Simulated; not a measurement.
H₆OSi₃ (SMILES [SiH3][SiH]1O[SiH2]1)

Input file:

```
crystal:
  periodic: [false, false, false]
  atoms:
    - {symbol: Si, position_ang: [-1.396932, 0.924992, -0.990216]}
    - {symbol: Si, position_ang: [-0.332816, -0.600695, 0.419094]}
    - {symbol: O, position_ang: [1.052366, -1.341076, -0.248960]}
    - {symbol: Si, position_ang: [1.779248, -0.481287, 1.013000]}
    - {symbol: H, position_ang: [-2.075650, 0.235697, -2.120792]}
    - {symbol: H, position_ang: [-2.414280, 1.670375, -0.200848]}
    - {symbol: H, position_ang: [-0.392845, 1.879096, -1.527716]}
    - {symbol: H, position_ang: [-1.264862, -1.575881, 1.048746]}
    - {symbol: H, position_ang: [2.411002, -1.339624, 2.044885]}
    - {symbol: H, position_ang: [2.717767, 0.577304, 0.565707]}
basis:
  gaussian: {orbitals: def2-TZVPP}
hamiltonian: {xc: pbe0, dispersion: d4}
output: {orbitals: {seedname: orbitals}}
```

Command:

```sh
dft run in.yaml --threads 2 --pin off --events-out ev --progress --plain --max-ram 4352MiB
```

Geometry: PBE0-D4/def2-TZVP.

Theory: RKS PBE0-D4/def2-TZVPP.

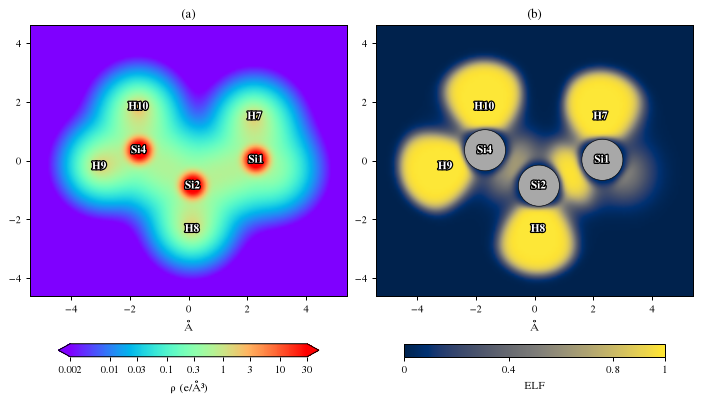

Figure 1. (a) total electron density; (b) ELF on the plane of atoms Si1, Si2 and Si4. Grey discs cover the atomic cores in the ELF map.

**What do the fields say about this system?**

The plane passes through Si and H nuclei. Si–Si (2.20 Å): ρ is about 0.6 e/Å³ halfway; the ELF peaks at about 0.65 between the atoms. Si–H (1.48 Å): ρ is about 0.83 e/Å³ halfway; the ELF climbs to about 1 towards the hydrogen, as it does in any bond to H. Si–Si (2.33 Å): ρ at the midpoint is about 0.65 e/Å³; the ELF peaks at about 1 between the atoms, as expected for a covalent bond.

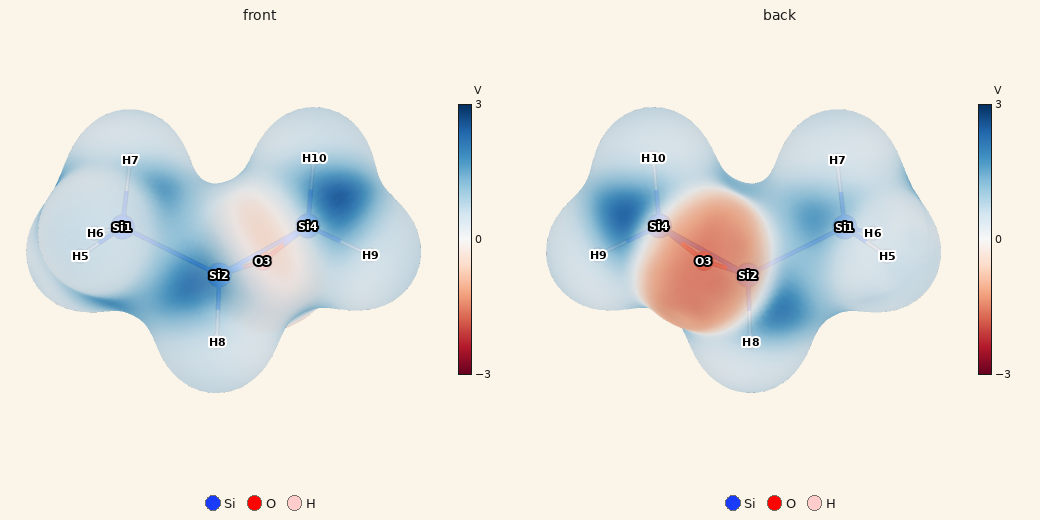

Figure 2. The electrostatic potential painted on the density surface at 0.004 e/bohr³, seen from the front and from behind; the colour scale runs from red (negative) to blue (positive).

**Where is the surface potential most negative and most positive?**

The most negative region (about −1.6 V) lies over O3, the most positive (about +2.3 V) over Si4. O3 is a likely acceptor of a hydrogen bond.

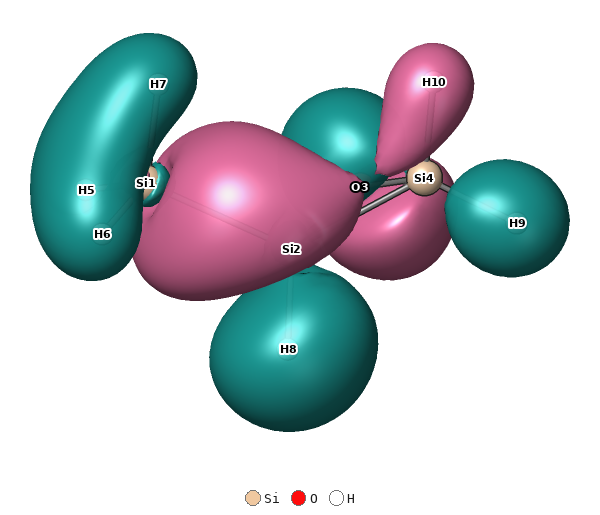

Figure 3. The HOMO−1 at ±0.06 Å⁻³ᐟ² (teal and pink are the two phases), seen at a tilt.

**Describe this orbital and give its energy.**

It lies mainly on O3 (about 30 %), Si2 (about 25 %), Si1 (about 20 %) and H8 (about 10 %). Its energy is −8.22 eV.

Timing: a run of the PBE0-D4/def2-TZVPP single point behind this (10 atoms in its input) took 5.5 s of wall time on 2 threads of Arm Neoverse V2. The host was shared with other jobs. The program was a development build.
